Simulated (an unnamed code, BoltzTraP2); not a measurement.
# Strain and the band edges of Sr2TeO (invented, alpha-NaFeO2 type)

Wanted: volume and shear deformation potentials of Sr2TeO (invented, alpha-NaFeO2 type), with elastic constants from the same runs. The cell was relaxed beforehand at this level; its volume lies 5.5 % under that of the starting entry.

Program: the unnamed code. Level of theory: DFT PBEsol, scalar-relativistic, plane waves, PAW. Results are calculated unless marked as measured.

## 1. Set-up

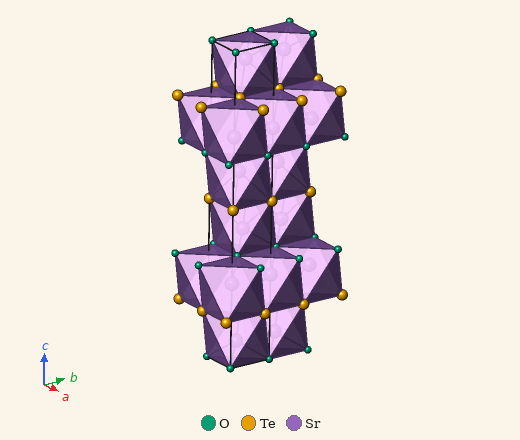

The cell as given, slightly off an axis (oxygen teal, tellurium orange, strontium purple). 1×2×1 cells are drawn. This picture shows the conventional cell, with its axes. Bonds to atoms that aren't drawn are left out. Some periodic images of atoms are drawn too.

## 2. Tight relaxation

The runs that follow take small differences, which need a base closer to rest than an ordinary relaxation gives.

input.yaml reads:

```yaml
crystal:
  lattice:
    - [2.0377119511, 1.1764735435, 6.99087585]
    - [-2.0377119511, 1.1764735435, 6.99087585]
    - [0.0, -2.352947087, 6.99087585]
  atoms:
    - { symbol: O, position: [1.0, 0.0, 0.0] }
    - { symbol: Te, position: [0.5, 0.5, 0.5] }
    - { symbol: Sr, position: [0.268271755, 0.268271755, 0.268271755] }
    - { symbol: Sr, position: [0.731728245, 0.731728245, 0.731728245] }
kpoints:
  mp_grid: { grid: [9, 9, 9] }
hamiltonian:
  xc: pbesol
scf:
  occupations: { method: fixed }
output:
  forces: true
  stress: true
  eigenvalues: true
relax:
  adjacent_minimum: "off"
  f_tol: 0.001
  max_steps: 60
  cell: { stress_tol: 0.01 }
```

The run is started by

```
$ dft run input.yaml --threads 2 --pin off --max-ram 5120MiB --backend cpu --events-out ev --progress --plain --runs-dir out
```

Numbers of over 12 decimals in the logs are rounded to 6 here.

Output:

```text
[...]
cell:  # Å, volume = 100.5477 Å³
    - [2.037417, 1.176303, 6.992330]
    - [-2.037417, 1.176303, 6.992330]
    - [0, -2.352606, 6.992330]
  atoms:
    - { symbol: O, position: [1.000000, -5.551115123125783e-17, 5.551115123125783e-17] }
    - { symbol: Te, position: [0.5, 0.5, 0.500000] }
    - { symbol: Sr, position: [0.268269, 0.268269, 0.268269] }
    - { symbol: Sr, position: [0.731731, 0.731731, 0.731731] }
[key lines of the parts left out:]
SCF converged after 6 iterations
Free energy (F): -14452.280229 eV
Fermi energy:    9.031258 eV
P = ⅓ Tr σ = -0.0007 GPa (-0.007 kbar)
```

Run time: 22 s. Hardware: 2 threads of Intel Xeon Platinum 8488C (Sapphire Rapids), shared host; peak memory 0.57 GiB.

Little changed from the start: no atom moved by 0.005 Å and no cell edge by 0.1 %.

This step gave:

```yaml
free_energy: -14452.2802 eV
pressure: -6.82e-4 GPa
energy_per_atom: -3613.0701 eV
volume_per_atom: 25.14 Å³
vbm_k: 0, 0, 0
cbm_k: 0.1111, -0.4444, -0.4444
gap_on_the_ground_state_mesh: 0.8768 eV
direct_gap_on_the_ground_state_mesh: 1.035 eV
```

## 3. Effective masses

Central differences along 13 directions give the curvature at each extremum. Two step lengths are used, which the caption names.

input.yaml reads:

```yaml
crystal:
  lattice:
    - [2.0374168227, 1.176303151, 6.9923302999]
    - [-2.0374168227, 1.176303151, 6.9923302999]
    - [0.0, -2.3526063021, 6.9923302999]
  atoms:
    - { symbol: O, position: [1.0, 0.0, 0.0] }
    - { symbol: Te, position: [0.5, 0.5, 0.5] }
    - { symbol: Sr, position: [0.2682691391, 0.2682691391, 0.2682691391] }
    - { symbol: Sr, position: [0.7317308609, 0.7317308609, 0.7317308609] }
kpoints:
  mp_grid: { grid: [9, 9, 9] }
hamiltonian:
  xc: pbesol
scf:
  occupations: { method: gaussian, width: 0.01 }
  n_extra_bands: 10
output:
  eigenvalues: true
  eigenstates:
    kpoints:
      - [0.0, -0.5, -0.5]
      - [0.00259412, -0.50259412, -0.5]
      - [0.001497716, -0.498502284, -0.502995431]
      - [0.008902911, -0.491097089, -0.491097089]
      - [0.002893365, -0.500775275, -0.50211809]
      - [0.000775275, -0.502893365, -0.49788191]
      - [0.008129629, -0.495539011, -0.493704691]
      - [-0.004460989, -0.508129629, -0.506295309]
      [... 151 more points cut here ...]
checkpoint:
  read: start.run
  write: ck
  compress: false
  write_wavefunctions: false
  write_every: 100000
```

Output:

```text
Warning: checkpoint.read: basis.xc_grid differs: saved 2, current 1 (points along each axis for each point of the dense box; where the key is left out runs that use forces, runs that use the stress, dielectric runs by a finite field, finite-displacement phonons, runs of phonons.displacement_patterns under a GGA or a meta-GGA, phonons by method: dfpt, dielectric runs by the response, runs on support functions, runs on [...]
[...]
--- Band table (eV; the first three rows and the last of 85) ---
  k-point 0: bands = [... 17 lower, 5.9887, 7.3896, 9.0313, 9.0313, 10.0662, 12.0768, 12.0768, 12.4418, ... 6 higher]
  k-point 1: bands = [... 17 lower, 6.0114, 7.2784, 8.3463, 8.8742, 10.3732, 11.7092, 12.3836, 12.7009, ... 6 higher]
  k-point 2: bands = [... 17 lower, 6.0632, 7.0285, 7.3197, 8.5585, 10.8938, 11.2933, 12.6217, 12.8302, ... 6 higher]
  k-point 84: bands = [... 17 lower, 6.0446, 6.4624, 8.3114, 8.7595, 11.0133, 11.9072, 12.4389, 12.5826, ... 6 higher]
[key lines of the parts left out:]
SCF converged after 7 iterations
Free energy (F): -14452.280239 eV
Fermi energy:    9.469609 eV
```

Elapsed: 10 s, on 2 threads; peak memory 0.56 GiB.

Numbers from this step:

| Item | Value |
| --- | --- |
| gap | 0.8402 eV |
| least direct gap at the extrema | 1.035 eV |

Principal masses from central differences at 0.008 and 0.03 1/Å; none where several bands meet, where no mass tensor could be fitted or where the gap at the point is too small for a parabola. Band extrema:

```csv
band,point,k1,k2,k3,valleys in the zone,degeneracy,E - E_VBM (eV),direct gap there (eV),m1 (m_e),m2 (m_e),m3 (m_e),DOS mass of one valley (m_e),conductivity mass (m_e),non-parabolicity (1/eV)
conduction,F,0,-0.5,-0.5,3,1,0.8402,1.714,0.231,0.387,1.48,0.51,0.395,-
conduction,Γ,0,0,0,1,1,1.035,1.035,0.218,0.36,0.36,0.305,0.296,-
valence,Γ,0,0,0,1,2,0,1.035,-,-,-,-,-,-
```

The refined gap is 0.840 eV, 37 meV under the value on the ground-state mesh, which misses an extremum. Spin–orbit coupling is left out, and with these heavy atoms it can move the edges and change the masses.

## 4. Strained cell: uniform, +0.5 %

Uniform scaling of the cell gives the volume potentials and the stiffness against it.

The cell differs from the one that the last finished run ended in (a 7.377 → 7.414 Å, b 7.377 → 7.414 Å, c 7.377 → 7.414 Å).

input.yaml reads:

```yaml
crystal:
  lattice:
    - [2.0476039068, 1.1821846668, 7.0272919514]
    - [-2.0476039068, 1.1821846668, 7.0272919514]
    - [0.0, -2.3643693336, 7.0272919514]
  atoms:
    - { symbol: O, position: [1.0, 0.0, 0.0] }
    - { symbol: Te, position: [0.5, 0.5, 0.5] }
    - { symbol: Sr, position: [0.2682691391, 0.2682691391, 0.2682691391] }
    - { symbol: Sr, position: [0.7317308609, 0.7317308609, 0.7317308609] }
kpoints:
  mp_grid: { grid: [6, 6, 6] }
hamiltonian:
  xc: pbesol
scf:
  occupations: { method: gaussian, width: 0.01 }
  n_extra_bands: 8
output:
  forces: true
  stress: true
  eigenvalues: true
  eigenstates:
    kpoints:
      - [0.0, 0.5, 0.5]
      - [0.5, 0.0, 0.5]
      - [0.5, 0.5, 0.0]
      - [0.0, 0.0, 0.0]
      - [0.0, 0.0, 0.0]
  write_potential: true
  volumetric_format: npy
relax:
  adjacent_minimum: "off"
  f_tol: 0.002
  max_steps: 30
```

Output:

```text
[...]
--- Relaxed structure (4 steps of the walk, 3 accepted, 0 SCFs on fresh bases) ---
  F+E_penalty+E_count = -14452.27272924 eV   max|allowed force component| = 1.396e-4 eV/Å
  atoms:
    - { symbol: O, position: [1.0, -5.551115123125783e-17, 0.0] }
    - { symbol: Te, position: [0.5, 0.5, 0.5] }
    - { symbol: Sr, position: [0.268074, 0.268074, 0.268074] }
    - { symbol: Sr, position: [0.731926, 0.731926, 0.731926] }
[key lines of the parts left out:]
SCF converged after 6 iterations
Free energy (F): -14452.272729 eV
Fermi energy:    9.276305 eV
P = ⅓ Tr σ = -0.7313 GPa (-7.313 kbar)
```

Run time: 7 s. Hardware: 2 threads; peak memory 0.49 GiB; 13 s of CPU time.

No atom moved by 0.005 Å in the relaxation.

From the run's Fermi level; bands 1 to 21 are filled. Levels at the listed points:

```
 k1   k2   k3  band 19 (eV)  band 20 (eV)  band 21 (eV)  band 22 (eV)  band 23 (eV)  band 24 (eV)
  0  0.5  0.5        -3.008        -2.343        -1.301        0.4447         3.051         3.405
0.5    0  0.5        -3.008        -2.343        -1.301        0.4447         3.051         3.405
0.5  0.5    0        -3.008        -2.343        -1.301        0.4447         3.051         3.405
  0    0    0        -2.051       -0.4447       -0.4447        0.5617         2.626         2.626
  0    0    0        -2.051       -0.4447       -0.4447        0.5617         2.626         2.626
```

The pressure is -0.73 GPa.

## 5. Strained cell: uniform, -0.5 %

The opposite sign, so that central differences cancel the even orders.

The cell differs from the one that the last finished run ended in (a 7.414 → 7.341 Å, b 7.414 → 7.341 Å, c 7.414 → 7.341 Å).

input.yaml, as its differences from that of step 4:

```diff
@@ -2,5 +2,5 @@
   lattice:
-    - [2.0476039068, 1.1821846668, 7.0272919514]
-    - [-2.0476039068, 1.1821846668, 7.0272919514]
-    - [0.0, -2.3643693336, 7.0272919514]
+    - [2.0272297386, 1.1704216353, 6.9573686484]
+    - [-2.0272297386, 1.1704216353, 6.9573686484]
+    - [0.0, -2.3408432706, 6.9573686484]
   atoms:
```

Output:

```text
[...]
Crystal: 4 atoms, lattice volume = 99.047 Å³
Basis set: ecut = 420 eV, 1955 PW (Γ), FFT grids on a1−a2, a2, −a2+a3, exchange–correlation on 60×100×60 points (8 copies of the dense FFT grid, shifted against one another)
Bands: 29, of which v1, the nominal top of the filled ones, is band 21 counted from 1 (20 counted from 0)
Symmetry: 12 space group operations
[...]
--- Relaxed structure (3 steps of the walk, 2 accepted, 0 SCFs on fresh bases) ---
  F+E_penalty+E_count = -14452.27213545 eV   max|allowed force component| = 6.936e-5 eV/Å
  atoms:
    - { symbol: O, position: [1.0, 5.551115123125783e-17, 0.0] }
    - { symbol: Te, position: [0.5, 0.5, 0.500000] }
    - { symbol: Sr, position: [0.268419, 0.268419, 0.268419] }
    - { symbol: Sr, position: [0.731581, 0.731581, 0.731581] }
[key lines of the parts left out:]
SCF converged after 6 iterations
Free energy (F): -14452.272135 eV
Fermi energy:    9.631864 eV
P = ⅓ Tr σ = 0.8445 GPa (8.445 kbar)
```

Wall time 5.6 s (2 threads); peak memory 0.49 GiB.

Hardly anything moved in the relaxation; the energy changed by under 0.2 meV an atom.

From the run's Fermi level; bands 1 to 21 are filled. Levels at the listed points:

```
 k1   k2   k3  band 19 (eV)  band 20 (eV)  band 21 (eV)  band 22 (eV)  band 23 (eV)  band 24 (eV)
  0  0.5  0.5        -3.089        -2.358        -1.284        0.3927         3.142         3.481
0.5    0  0.5        -3.089        -2.358        -1.284        0.3927         3.142         3.481
0.5  0.5    0        -3.089        -2.358        -1.284        0.3927         3.142         3.481
  0    0    0        -2.071       -0.3926       -0.3926        0.6676         2.623         2.623
  0    0    0        -2.071       -0.3926       -0.3926        0.6676         2.623         2.623
```

The pressure is 0.84 GPa.

## 6. Strained cell: along x, +0.5 %

A stretch along x gives the potentials and stresses for that axis.

input.yaml, as its differences from that of step 5:

```diff
@@ -2,5 +2,5 @@
   lattice:
-    - [2.0272297386, 1.1704216353, 6.9573686484]
-    - [-2.0272297386, 1.1704216353, 6.9573686484]
-    - [0.0, -2.3408432706, 6.9573686484]
+    - [2.0476039068, 1.176303151, 6.9923302999]
+    - [-2.0476039068, 1.176303151, 6.9923302999]
+    - [0.0, -2.3526063021, 6.9923302999]
   atoms:
```

Output:

```text
[...]
Crystal: 4 atoms, lattice volume = 101.050 Å³
Basis set: ecut = 420 eV, 1967 PW (Γ), FFT grids on a1−a2, a2, −a2+a3, exchange–correlation on 60×100×60 points (8 copies of the dense FFT grid, shifted against one another)
Bands: 29, of which v1, the nominal top of the filled ones, is band 21 counted from 1 (20 counted from 0)
Symmetry: 4 space group operations
[...]
--- Relaxed structure (3 steps of the walk, 3 accepted, 0 SCFs on fresh bases) ---
  F+E_penalty+E_count = -14452.27566520 eV   max|allowed force component| = 1.466e-3 eV/Å
  atoms:
    - { symbol: O, position: [1.0, 0.0, -5.551115123125783e-17] }
    - { symbol: Te, position: [0.500000, 0.500000, 0.5] }
    - { symbol: Sr, position: [0.267051, 0.267051, 0.270497] }
    - { symbol: Sr, position: [0.732949, 0.732949, 0.729503] }
[key lines of the parts left out:]
SCF converged after 6 iterations
Free energy (F): -14452.275665 eV
Fermi energy:    9.389918 eV
P = ⅓ Tr σ = -0.2241 GPa (-2.241 kbar)
```

Wall time 12 s (2 threads); peak memory 0.54 GiB; 23 s of CPU time.

The steps of the relaxation:

```csv
step,energy less that of the first step (eV),largest force component (eV/Å)
1,0.0000,0.0211
2,0.0000,0.0391
3,-0.0002,0.0015
```

Forces are held to the 4 operations that the run works with; a distortion that breaks them can't arise in this run.

Final coordinates:

```cif
data_structure
_symmetry_space_group_name_H-M 'P 1'
_symmetry_Int_Tables_number 1
_cell_length_a 7.3803
_cell_length_b 7.3803
_cell_length_c 7.3775
_cell_angle_alpha 32.098
_cell_angle_beta 32.098
_cell_angle_gamma 32.215
_cell_volume 101.05
loop_
_atom_site_label
_atom_site_type_symbol
_atom_site_fract_x
_atom_site_fract_y
_atom_site_fract_z
_atom_site_occupancy
O1 O 0.00000 0.00000 0.00000 1
Te2 Te 0.50000 0.50000 0.50000 1
Sr3 Sr 0.26705 0.26705 0.27050 1
Sr4 Sr 0.73295 0.73295 0.72950 1
```

From the run's Fermi level; bands 1 to 21 are filled. Levels at the listed points:

```csv
k1,k2,k3,band 19 (eV),band 20 (eV),band 21 (eV),band 22 (eV),band 23 (eV),band 24 (eV)
0,0.5,0.5,-3.021,-2.346,-1.289,0.4363,3.089,3.434
0.5,0,0.5,-3.021,-2.346,-1.289,0.4363,3.089,3.434
0.5,0.5,0,-3.026,-2.339,-1.333,0.4205,3.089,3.453
0,0,0,-2.047,-0.4563,-0.4205,0.6085,2.603,2.637
0,0,0,-2.047,-0.4563,-0.4205,0.6085,2.603,2.637
```

## 7. Strained cell: along x, -0.5 %

The same strain reversed: the difference of the two runs gives the linear term.

The cell differs from the one that the last finished run ended in (γ 32.2 → 31.9°; other edges change by under 0.2 %).

input.yaml, as its differences from that of step 6:

```diff
@@ -2,4 +2,4 @@
   lattice:
-    - [2.0476039068, 1.176303151, 6.9923302999]
-    - [-2.0476039068, 1.176303151, 6.9923302999]
+    - [2.0272297386, 1.176303151, 6.9923302999]
+    - [-2.0272297386, 1.176303151, 6.9923302999]
     - [0.0, -2.3526063021, 6.9923302999]
```

Output:

```text
[...]
Crystal: 4 atoms, lattice volume = 100.045 Å³
Basis set: ecut = 420 eV, 1967 PW (Γ), FFT grids on a1−a2, a2, −a2+a3, exchange–correlation on 60×100×60 points (8 copies of the dense FFT grid, shifted against one another)
Bands: 29, of which v1, the nominal top of the filled ones, is band 21 counted from 1 (20 counted from 0)
Symmetry: 4 space group operations
[...]
--- Relaxed structure (4 steps of the walk, 3 accepted, 0 SCFs on fresh bases) ---
  F+E_penalty+E_count = -14452.27534958 eV   max|allowed force component| = 9.752e-4 eV/Å
  atoms:
    - { symbol: O, position: [1.0, 5.551115123125783e-17, -5.551115123125783e-17] }
    - { symbol: Te, position: [0.5, 0.5, 0.5] }
    - { symbol: Sr, position: [0.269477, 0.269477, 0.265910] }
    - { symbol: Sr, position: [0.730523, 0.730523, 0.734090] }
[key lines of the parts left out:]
SCF converged after 6 iterations
Free energy (F): -14452.275350 eV
Fermi energy:    9.525789 eV
P = ⅓ Tr σ = 0.2929 GPa (2.929 kbar)
```

Wall time 15 s (2 threads); peak memory 0.54 GiB; 30 s of CPU time.

Relaxation path:

```csv
step,energy less that of the first step (eV),largest force component (eV/Å)
1,0.0000,0.0210
2,-0.0002,0.0105
3,-0.0002,0.0139
4,-0.0002,0.0010
```

Relaxation step 3 was tried and not accepted.

Forces are held to the 4 operations that the run works with; a distortion that breaks them can't arise in this run.

Final coordinates:

```
O Te Sr
1.0
     2.02723    1.17630    6.99233
    -2.02723    1.17630    6.99233
     0.00000   -2.35261    6.99233
O Te Sr
1 1 2
Cartesian
  2.0272 1.1763 6.9923
  0.0000 0.0000 10.4885
  0.0000 0.0084 5.6279
  0.0000 -0.0084 15.3491
```

From the run's Fermi level; bands 1 to 21 are filled. Levels at the listed points:

```csv
k1,k2,k3,band 19 (eV),band 20 (eV),band 21 (eV),band 22 (eV),band 23 (eV),band 24 (eV)
0,0.5,0.5,-3.086,-2.365,-1.308,0.3914,3.094,3.441
0.5,0,0.5,-3.086,-2.365,-1.308,0.3914,3.094,3.441
0.5,0.5,0,-3.082,-2.372,-1.262,0.4076,3.095,3.422
0,0,0,-2.086,-0.4284,-0.3913,0.6088,2.602,2.638
0,0,0,-2.086,-0.4284,-0.3913,0.6088,2.602,2.638
```

## 8. Strained cell: along z, +0.5 %

A stretch along z gives the potentials and stresses for that axis.

The cell differs from the one that the last finished run ended in (a 7.375 → 7.411 Å, b 7.375 → 7.411 Å, c 7.377 → 7.411 Å).

input.yaml, as its differences from that of step 7:

```diff
@@ -2,5 +2,5 @@
   lattice:
-    - [2.0272297386, 1.176303151, 6.9923302999]
-    - [-2.0272297386, 1.176303151, 6.9923302999]
-    - [0.0, -2.3526063021, 6.9923302999]
+    - [2.0374168227, 1.176303151, 7.0272919514]
+    - [-2.0374168227, 1.176303151, 7.0272919514]
+    - [0.0, -2.3526063021, 7.0272919514]
   atoms:
```

Output:

```text
[...]
Crystal: 4 atoms, lattice volume = 101.050 Å³
Basis set: ecut = 420 eV, 1967 PW (Γ), FFT grids on a1−a2, a2, −a2+a3, exchange–correlation on 60×100×60 points (8 copies of the dense FFT grid, shifted against one another)
Bands: 29, of which v1, the nominal top of the filled ones, is band 21 counted from 1 (20 counted from 0)
Symmetry: 12 space group operations
[...]
--- Relaxed structure (3 steps of the walk, 2 accepted, 0 SCFs on fresh bases) ---
  F+E_penalty+E_count = -14452.27531345 eV   max|allowed force component| = 1.122e-4 eV/Å
  atoms:
    - { symbol: O, position: [1.0, -5.551115123125783e-17, 5.551115123125783e-17] }
    - { symbol: Te, position: [0.5, 0.5, 0.5] }
    - { symbol: Sr, position: [0.268153, 0.268153, 0.268153] }
    - { symbol: Sr, position: [0.731847, 0.731847, 0.731847] }
[key lines of the parts left out:]
SCF converged after 6 iterations
Free energy (F): -14452.275313 eV
Fermi energy:    9.407502 eV
P = ⅓ Tr σ = -0.2368 GPa (-2.368 kbar)
```

Wall time 6.7 s (2 threads); peak memory 0.49 GiB; 13 s of CPU time.

From the run's Fermi level; bands 1 to 21 are filled. Levels at the listed points:

| k1 | k2 | k3 | band 19 (eV) | band 20 (eV) | band 21 (eV) | band 22 (eV) | band 23 (eV) | band 24 (eV) |
| --- | --- | --- | --- | --- | --- | --- | --- | --- |
| 0 | 0.5 | 0.5 | -3.066 | -2.364 | -1.288 | 0.414 | 3.06 | 3.402 |
| 0.5 | 0 | 0.5 | -3.066 | -2.364 | -1.288 | 0.414 | 3.06 | 3.402 |
| 0.5 | 0.5 | 0 | -3.066 | -2.364 | -1.288 | 0.414 | 3.06 | 3.402 |
| 0 | 0 | 0 | -2.086 | -0.4139 | -0.4139 | 0.5653 | 2.63 | 2.63 |
| 0 | 0 | 0 | -2.086 | -0.4139 | -0.4139 | 0.5653 | 2.63 | 2.63 |

[end of part 1 of 2]

[Launcher and loader lines and one remark on files are left out of these logs.]

[Logs are printed without paths, hosts, clocks, repeated set-up lines and the standing remarks that a program may print on its own settings, such as how far it seeks lower states.]

[Hosts, paths, dates, database ids (printed as entryN), source tags and the programs' standing remarks are cut or masked in the printed files.]
